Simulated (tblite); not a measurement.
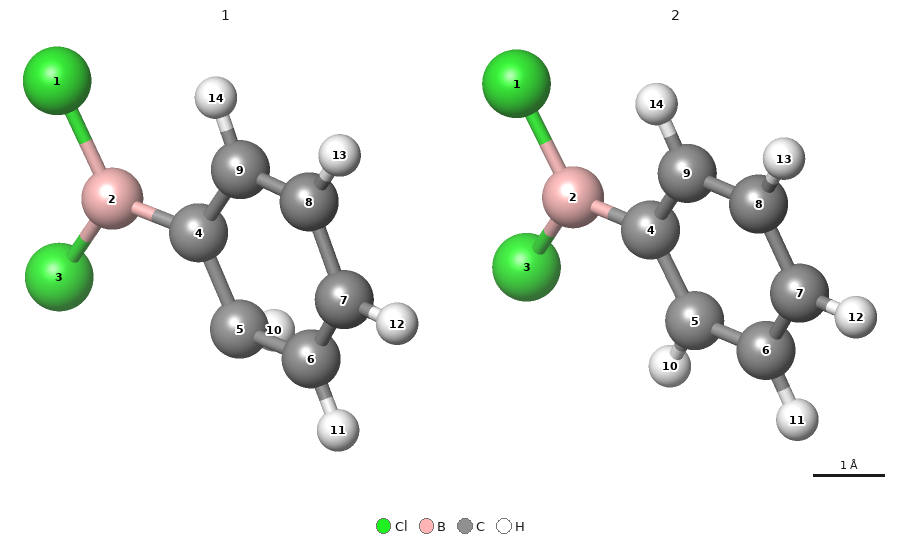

Two geometries of C6H5BCl2 (charge −1, multiplicity 2), drawn at one scale. One is the start of a relaxation, the other its converged end. A ball-and-stick model, seen from a free direction.

Level of theory: GFN2-xTB geometry optimisation, gas phase in tblite 0.8.0. 

Which one is relaxed?

Structure 2 is the relaxed one. The atom that moves furthest after the best rigid fit is H10 (0.96 Å). Largest moves by element: H 0.96 Å, Cl 0.30 Å, C 0.18 Å, B 0.16 Å. Some distances before and after: C5–C6 1.508 → 1.367 Å, B2–C4 1.570 → 1.485 Å, C7–C8 1.472 → 1.398 Å, C6–C7 1.330 → 1.398 Å. Among the angles between lasting bonds that change: C6–C5–H10 108.7° → 119.8°, C4–C5–H10 109.1° → 117.8°, C4–C5–C6 113.7° → 122.3°. After 45 geometry steps the energy has fallen by 164.8 kJ/mol.

Timing: the GFN2-xTB geometry optimisation behind this (14 atoms in its input) took 0.32 s of wall time on one thread of Arm Neoverse V2, with a peak memory of 0.18 GiB. The host was shared, so the time is rough.
